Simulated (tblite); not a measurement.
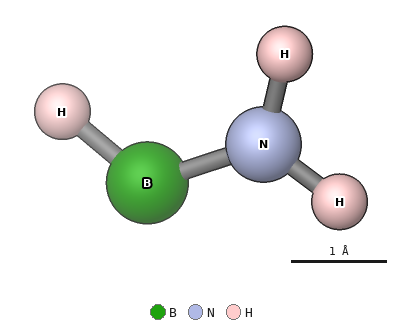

Fig. 1: The structure (ball-and-stick view, seen at a tilt).

**Run report: BNH₃, frequency calculation**

- system: BNH₃, multiplicity 2
- method: GFN2-xTB harmonic vibrations, gas phase (tblite 0.8.0)

**Input**
```
{"job": {"kind": "ir", "xc": "GFN2-xTB", "basis": "xTB"}, "charge": 0, "multiplicity": 2}
B     -0.673186     0.051401    -0.015514
N      0.697007    -0.021597    -0.003892
H     -1.232747     1.080666    -0.035804
H      1.317227     0.783361    -0.012039
H      1.226170    -0.880331     0.011429
```

The first line tells a small driver script what to run in tblite; the rest is the geometry in Å.

Launched with:
```bash
OMP_NUM_THREADS=1 python <driver script> task.json out
```

**Log**
```
mode    cm-1     km/mol
  1     632.8    224.34
  2     732.2      3.99
  3     751.1      0.95
  4     980.4     78.26
  5    1358.3     44.95
  6    1542.0     32.99
  7    2586.6    204.94
  8    3274.5     29.39
  9    3450.8      2.23
ZPE 91.567  H(298)-E 102.505  G(298)-E 32.070 kJ/mol  S 236.24 J/(mol K)
```

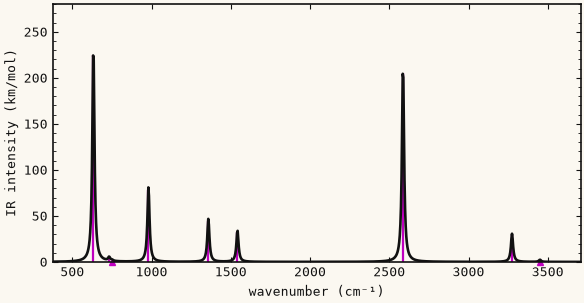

Fig. 2: Harmonic infrared spectrum, unscaled: sticks (degenerate modes added up, dark ones marked on the axis) with a Lorentzian envelope of 16 cm⁻¹ full width, scaled to the tallest stick. 9 modes from 633 to 3451 cm⁻¹, none imaginary. The strongest line is at 633 cm⁻¹ (224 km/mol). All modes, in cm⁻¹ (km/mol): 633 (224), 732 (4.0), 751 (0.9), 980 (78), 1358 (45), 1542 (33), 2587 (205), 3274 (29), 3451 (2.2).

**Results in brief**

```csv
quantity,value
outcome,converged
total energy,−152.4761 eV
zero-point energy,21.8850 kcal/mol
hardware,"1 CPU thread, shared host"
peak memory,0.38 GiB
```

Timing: the GFN2-xTB harmonic vibrations run behind this (5 atoms in its input) took 0.07 s on one thread of Intel Xeon Platinum 8581C. The machine was shared, so the time is rough.
